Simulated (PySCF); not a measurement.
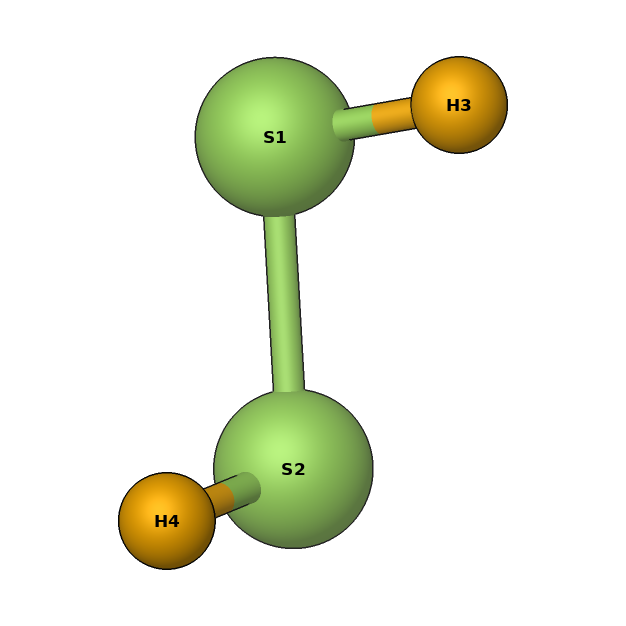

The geometry was computed by an optimisation with GFN2-xTB. No frequency run is at hand to confirm it as a minimum. Properties computed with B3LYP/pcJ-1 indirect spin-spin coupling, non-relativistic, gas phase (PySCF 2.14.0). Isotopes: 1H, 33S.

Give the spin–spin coupling constants of these pairs, with the number of bonds between them: S1/H3, S2/H4, S2/H3, H3/H4.

| pair | bonds apart | J (Hz) |
| --- | --- | --- |
| S1, H3 | 1 | 13.3 |
| S2, H4 | 1 | 13.3 |
| S2, H3 | 2 | 3.1 |
| H3, H4 | 3 | −2.0 |

The B3LYP/pcJ-1 indirect spin-spin coupling run behind this (4 atoms in its input) took 3.1 s of wall time on one thread (processor not recorded).
